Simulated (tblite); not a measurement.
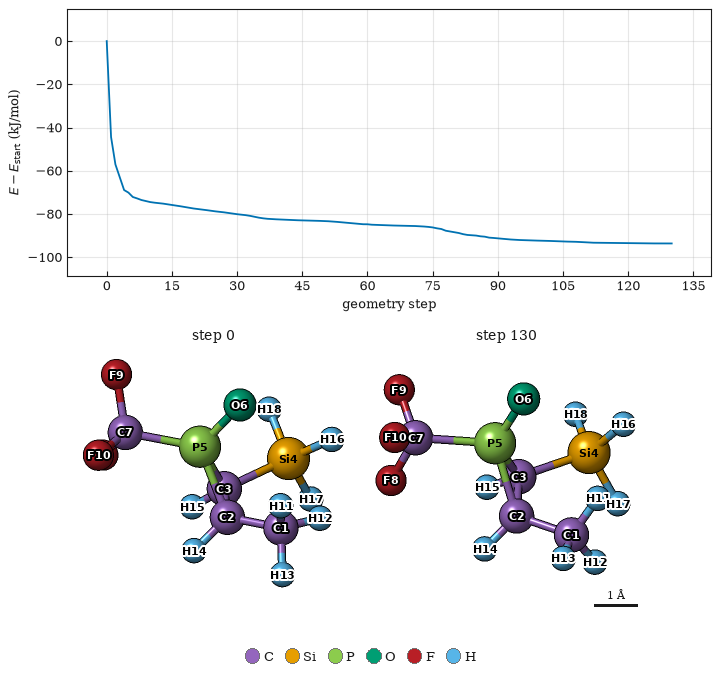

First and last geometry of a relaxation of C4H8F3OPSi, with the history of the run. A ball-and-stick model, seen from a free direction.

Computed with GFN2-xTB geometry optimisation, gas phase (tblite). 

**Read the history and describe the run.**

It converged. Over 130 geometry steps the energy falls by 93.7 kJ/mol. The largest move after the best rigid fit is that of H12, 1.17 Å. By element the largest moves are H 1.17 Å, F 0.89 Å, O 0.33 Å, C 0.29 Å, Si 0.24 Å, P 0.12 Å. Among the contacts that change: P5–C7 1.794 → 1.882 Å, C2–C3 1.490 → 1.573 Å, C7–F8 1.400 → 1.336 Å, C7–F9 1.387 → 1.335 Å. Bond angles that change, for instance: C2–P5–O6 113.4° → 128.3°, C2–P5–C7 121.9° → 110.2°, C3–P5–O6 119.5° → 127.8°. Among other motions, torsion angles change about C1–C2 by about 60°, P5–C7 by about 35°, C3–Si4 by about 25°.

```csv
step,"E − E(0), kJ/mol"
0,0.00
1,-44.39
2,-57.07
3,-62.93
4,-68.93
5,-70.12
6,-72.14
7,-72.81
8,-73.55
9,-74.05
10,-74.50
16,-76.15
23,-78.24
29,-79.85
35,-81.71
42,-82.77
48,-83.14
54,-83.85
61,-84.97
67,-85.39
73,-85.82
79,-88.10
86,-90.34
92,-91.67
98,-92.28
105,-92.74
111,-93.22
117,-93.45
124,-93.62
130,-93.65
```

Time and hardware: the GFN2-xTB geometry optimisation behind this (18 atoms in its input) took 1.1 s on one thread of Arm Neoverse V2, with a peak memory of 0.18 GiB. The host was shared, so the time is rough.
